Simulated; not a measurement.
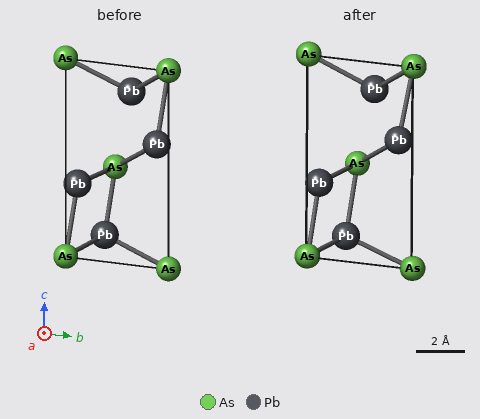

The structure of crystalline AsPb$_{2}$ (a generated structure, set up in P1) (coarse preliminary run) before (left) and after (right) a relaxation, at one scale.

Style: ball-and-stick. Shown: the cell of the calculation, reduced to other axes, along the a axis. Lengths and directions refer to the drawn axes.

The calculation used DFT PBE, scalar-relativistic, plane waves, PAW.

The input:
```yaml
crystal:
  lattice:
    - [-3.5004524448, -0.0826684099, -3.6926414573]
    - [-3.5222483713, -3.6112674382, -0.0608724834]
    - [-6.9931813974, 3.6208245763, 3.7675863751]
  atoms:
    - { symbol: As, position: [0.0003779692, 0.0068471594, 0.0033792556] }
    - { symbol: As, position: [0.5173547881, 0.4976112505, 0.4854867494] }
    - { symbol: Pb, position: [0.6208651687, 0.599728224, 0.1354090964] }
    - { symbol: Pb, position: [0.1150793006, 0.1369658068, 0.6240014155] }
    - { symbol: Pb, position: [0.8855531594, 0.8715401936, 0.3771329706] }
    - { symbol: Pb, position: [0.3607696139, 0.3873073656, 0.8745905124] }
basis:
  ecutwfc: 420
kpoints:
  mp_grid: { grid: [6, 6, 6] }
hamiltonian:
  xc: pbe
scf:
  occupations: { method: gaussian, width: 0.2 }
  lower_state_search: "off"
output:
  forces: true
  stress: true
  eigenvalues: true
relax:
  adjacent_minimum: "off"
  f_tol: 0.025
  max_steps: 60
  cell: { stress_tol: 0.25 }
```

Launched with:
```bash
dft run input.yaml --threads 1 --pin off --max-ram 2048MiB --backend cpu --events-out ev --progress --plain --runs-dir out
```

### What changed between the two?

The run was cut off at its time limit before the relaxation converged, so the last structure is only a point on the way. The largest move relative to the cell is that of Pb3, 0.15 Å along [3 0 −1]. Largest moves by element: Pb 0.15 Å, As 0.07 Å. The drawn cell changes as follows: a 5.045 → 5.057 Å (+0.2 %), b 5.064 → 5.170 Å (+2.1 %), c 8.730 → 8.880 Å (+1.7 %), α 88.6° → 88.2°, β 75.1° → 75.2°, γ 60.5° → 60.2°; the volume changes by +4.0 %. Near-neighbour distances that change, for instance: As2–Pb3 2.933 → 3.127 Å, As1–Pb3 3.317 → 3.174 Å, As2–Pb4 3.009 → 3.117 Å, As1–Pb3 (another image) 2.994 → 3.097 Å. Bond angles that change, for instance: As1–Pb3–As2 112.8° → 108.6°, As1–Pb6–As1 108.7° → 105.3°, As1–Pb4–As2 110.6° → 107.6°. The space group stays P1 (No. 1). The energy falls by 18.7 meV per atom in 2 geometry steps. Largest force component: 0.4 eV/Å at the start, 0.053 eV/Å at the end. The pressure goes from 1.77 to −0.18 GPa. Cost: 6.9 min on 1 thread of Arm Neoverse V1 (shared host), peak memory 0.92 GiB.
